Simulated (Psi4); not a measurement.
## Run report: SiNH4O, single-point calculation

- system: SiNH4O, multiplicity 4
- method: B3LYP/6-31G*, UKS (Psi4 1.11)

The run did not end well. The geometry is that of the parent species in another charge or spin state. The geometry comes from this level: PBE0-D4/def2-TZVP.

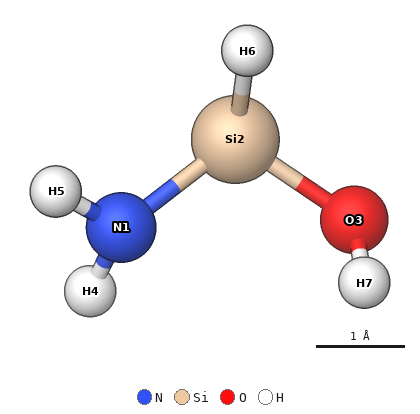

Figure 1. The structure (ball-and-stick view, seen at a tilt; atoms are numbered from 1 in the order of the input).

Outcome:

- outcome: not converged
- hardware: 1 thread of Intel Xeon (Granite Rapids), 32 GiB of memory available, shared host
- wall time: 1.7 min
- peak memory: 0.84 GiB

Diagnosis:

The run did not converge: “psi4.driver.p4util.exceptions.SCFConvergenceError: Could not converge SCF iterations in 150 iterations.” Its last values are not results. Further notes kept with the run: occupations held by overlap or a lasting level shift; may not be the lowest state.

Input file (h4nosi_ase.py):
```python
import numpy as np
from ase.calculators.psi4 import Psi4
from ase import Atoms

mol = Atoms(['N', 'Si', 'O', 'H', 'H', 'H', 'H'], positions=[
    [-0.694900, 0.548300, -0.575200],
    [0.293100, 0.159000, 0.781300],
    [1.622900, -0.672400, 0.270300],
    [-0.355900, 1.168100, -1.294800],
    [-1.685800, 0.673200, -0.432900],
    [-0.599100, -0.661900, 1.664700],
    [1.480900, -1.282400, -0.459000],
])
calc = Psi4(atoms=mol, method='b3lyp', basis='6-31G*', memory='2200MB', num_threads=1, charge=0, multiplicity=4, label='calc', reference='uks')
calc.psi4.set_options({'puream': False, 'e_convergence': 1e-09, 'd_convergence': 1e-06, 'scf_type': 'pk', 'dft_radial_points': 99, 'dft_spherical_points': 590, 'maxiter': 150, 'level_shift': 0.3, 'level_shift_cutoff': 1e-09})
mol.calc = calc

print(f'energy: {mol.get_potential_energy():.6f} eV')
```

Launched with:
```bash
python h4nosi_ase.py
```

Log:
```
=> Loading Basis Set <=

    Name: 6-31G*
    Role: ORBITAL
    Keyword: BASIS

         ---------------------------------------------------------
                                   SCF
                              UKS Reference
                        1 Threads,   2098 MiB Core
         ---------------------------------------------------------

  ==> Geometry <==

    Molecular point group: c1
    Full point group: C1

    Geometry (in Angstrom), charge = 0, multiplicity = 4:

       Center              X                  Y                   Z               Mass
    ------------   -----------------  -----------------  -----------------  -----------------
         N           -1.069999038298     0.527859626059    -0.859060984054    14.003074004430
         SI          -0.081999038298     0.138559626059     0.497439015946    27.976926534650
         O            1.247800961702    -0.692840373941    -0.013560984054    15.994914619570
         H           -0.730999038298     1.147659626059    -1.578660984054     1.007825032230
         H           -2.060899038298     0.652759626059    -0.716760984054     1.007825032230
         H           -0.974199038298    -0.682340373941     1.380839015946     1.007825032230
         H            1.105800961702    -1.302840373941    -0.742860984054     1.007825032230

  Running in c1 symmetry.

  Rotational constants: A =      0.80838  B =      0.24625  C =      0.19927 [cm^-1]
  Rotational constants: A =  24234.56986  B =   7382.40498  C =   5974.09148 [MHz]
  Nuclear repulsion =  111.033668793337753

  Charge       = 0
  Multiplicity = 4
  Electrons    = 33
  Nalpha       = 18
  Nbeta        = 15

  ==> Algorithm <==

  SCF Algorithm Type is PK.
  DIIS enabled.
  MOM disabled.
  Fractional occupation disabled.
  Guess Type is SAD.
  Energy threshold   = 1.00e-09
  Density threshold  = 1.00e-06
  Integral threshold = 1.00e-12

  ==> Primary Basis <==

  Basis Set: 6-31G*
    Blend: 6-31G*
    Number of shells: 28
    Number of basis functions: 57
    Number of Cartesian functions: 57
    Spherical Harmonics?: false
    Max angular momentum: 2

  ==> DFT Potential <==

   => LibXC <=

    Version 7.1.2

   => Composite Functional: B3LYP <=

    B3LYP Hyb-GGA Exchange-Correlation Functional

    Deriv               =              1
    GGA                 =           TRUE
    Meta                =          FALSE

    Exchange Hybrid     =           TRUE
    MP2 Hybrid          =          FALSE

   => Exchange Functionals <=

    0.0800   Slater exchange
    0.7200         Becke 88

   => Exact (HF) Exchange <=

    0.2000               HF

   => Correlation Functionals <=

    0.1900   Vosko, Wilk & Nusair (VWN5_RPA)
    0.8100   Lee, Yang & Parr

   => LibXC Density Thresholds  <==

    XC_HYB_GGA_XC_B3LYP:  1.00E-15

   => Molecular Quadrature <=

    Radial Scheme          =       TREUTLER
    Pruning Scheme         =           NONE
    Nuclear Scheme         =       TREUTLER

    Blocking Scheme        =         OCTREE
    BS radius alpha        =              1
    Pruning alpha          =              1
    Radial Points          =             99
    Spherical Points       =            590
    Total Points           =         390805
    Total Blocks           =           2819
    Max Points             =            256
    Max Functions          =             57
    Weights Tolerance      =       1.00E-15

  ==> Integral Setup <==

  Using in-core PK algorithm.
   Calculation information:
      Number of atoms:                   7
      Number of AO shells:              28
      Number of primitives:             73
      Number of atomic orbitals:        57
      Number of basis functions:        57

      Integral cutoff                 1.00e-12
      Number of threads:                 1

  Performing in-core PK
  Using 2734062 doubles for integral storage.
  We computed 80312 shell quartets total.
  Whereas there are 82621 unique shell quartets.

  ==> DiskJK: Disk-Based J/K Matrices <==

    J tasked:                  Yes
    K tasked:                  Yes
    wK tasked:                  No
    Memory [MiB]:              999
    Schwarz Cutoff:          1E-12

  Cached 100.0% of DFT collocation blocks in 0.560 [GiB].

  Minimum eigenvalue in the overlap matrix is 9.2164203842E-03.
  Reciprocal condition number of the overlap matrix is 1.5473035199E-03.
    Using symmetric orthogonalization.

  ==> Pre-Iterations <==

  SCF Guess: Superposition of Atomic Densities via on-the-fly atomic UHF (no occupation information).

   -------------------------
    Irrep   Nso     Nmo
   -------------------------
     A         57      57
   -------------------------
    Total      57      57
   -------------------------

  ==> Iterations <==

                        Total Energy        Delta E     RMS |[F,P]|

   @UKS iter SAD:  -421.37279118692294   -4.21373e+02   0.00000e+00
   @UKS iter   1:  -421.32159747050503    5.11937e-02   1.41649e-02 ADIIS/DIIS/SHIFT
   @UKS iter   2:  -421.38637694445868   -6.47795e-02   1.35847e-02 ADIIS/DIIS/SHIFT
   @UKS iter   3:  -421.58573590420099   -1.99359e-01   3.39216e-03 ADIIS/DIIS/SHIFT
   @UKS iter   4:  -421.60139486344417   -1.56590e-02   1.04112e-03 ADIIS/DIIS/SHIFT
   @UKS iter   5:  -421.60340658786924   -2.01172e-03   2.78693e-04 ADIIS/DIIS/SHIFT
   @UKS iter   6:  -421.60387651976612   -4.69932e-04   1.41540e-04 ADIIS/DIIS/SHIFT
   @UKS iter   7:  -421.60413561875475   -2.59099e-04   1.13459e-04 ADIIS/DIIS/SHIFT
   @UKS iter   8:  -421.60432938336510   -1.93765e-04   8.36193e-05 DIIS/SHIFT
   @UKS iter   9:  -421.60445666740515   -1.27284e-04   7.60759e-05 DIIS/SHIFT
[... 131 lines of further cycles ...]
   @UKS iter 141:  -421.60506544101509   -1.12953e-06   2.61709e-05 DIIS/SHIFT
   @UKS iter 142:  -421.60506994237636   -4.50136e-06   1.97622e-05 DIIS/SHIFT
   @UKS iter 143:  -421.60507386504901   -3.92267e-06   1.91533e-05 DIIS/SHIFT
   @UKS iter 144:  -421.60507713088151   -3.26583e-06   2.06861e-05 DIIS/SHIFT
   @UKS iter 145:  -421.60507906656022   -1.93568e-06   2.54284e-05 DIIS/SHIFT
   @UKS iter 146:  -421.60508063334720   -1.56679e-06   2.86590e-05 DIIS/SHIFT
   @UKS iter 147:  -421.60507950844305    1.12490e-06   3.85845e-05 DIIS/SHIFT
   @UKS iter 148:  -421.60507827083092    1.23761e-06   4.36153e-05 DIIS/SHIFT
   @UKS iter 149:  -421.60507508183252    3.18900e-06   5.18948e-05 DIIS/SHIFT
   @UKS iter 150:  -421.60507392527109    1.15656e-06   5.13191e-05 DIIS/SHIFT

PsiException: Could not converge SCF iterations in 150 iterations.

  Failed to converge.
```

Standard output:
```
psi4.driver.p4util.exceptions.SCFConvergenceError: Could not converge SCF iterations in 150 iterations.
```
